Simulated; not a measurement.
## Ligand exchange: CH8O2Si2 + SnH2(SiH3)2 → Si3H8O2 + SnH2(CH3)(SiH3)

Species: CH8O2Si2 `C[SiH](O)O[SiH3]`, singlet; SnH2(SiH3)2, singlet; Si3H8O2 `O[SiH]([SiH3])O[SiH3]`, singlet; SnH2(CH3)(SiH3), singlet. The partners trade CH3 for SiH3: Si–CH3 and Sn–SiH3 bonds give way to Si–SiH3 and Sn–CH3.

Shapes, held fixed at every level: PBE0-D4/def2-TZVP. Flexible molecules stand in one conformer, not always the lowest. Programs: an electronic-structure code. Electronic energies: no zero-point or thermal term.

| level | kind | ΔE (kJ/mol) | less CCSD(T)/def2-TZVPP |
| --- | --- | --- | --- |
| HF/def2-TZVPP | Hartree–Fock | +78.2 | +8.7 |
| r2SCAN-D4/def2-TZVPP | meta-GGA | +73.6 | +4.1 |
| PBE0-D4/def2-TZVPP | global hybrid | +71.6 | +2.1 |
| wB97M-V/def2-TZVPP | range-separated hybrid | +76.4 | +6.9 |
| B2PLYP/def2-TZVPP | double hybrid | +72.4 | +2.9 |
| MP2/def2-TZVPP | perturbation theory | +73.7 | +4.2 |
| CCSD(T)/def2-TZVPP | coupled cluster or CI | +69.5 | 0.0 |

The highest level, CCSD(T)/def2-TZVPP, gives ΔE = +69.5 kJ/mol; the levels span +69.5 to +78.2. The column of differences is taken from that level and isn't an error. No measured value is set beside it here. For atoms past krypton def2 sets carry core potentials with scalar relativity. Outer-core shells of Sn are correlated in most correlated rows, in sets that cover them unevenly.

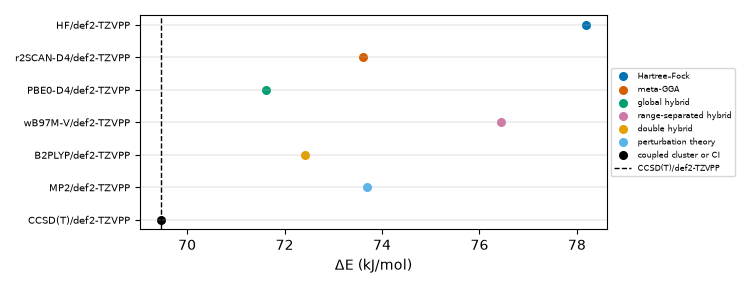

The values of the table, level by level.

Cost: 23 timed runs behind this (inputs of 11 to 13 atoms) needed 2 s to 2.1 min of wall time each (median 7 s), on 2 to 4 threads of AMD EPYC 7R13 (where recorded), plus one NVIDIA H100 GPU for 7 of the runs. Some hosts and some GPUs were shared, and the program was a development build.
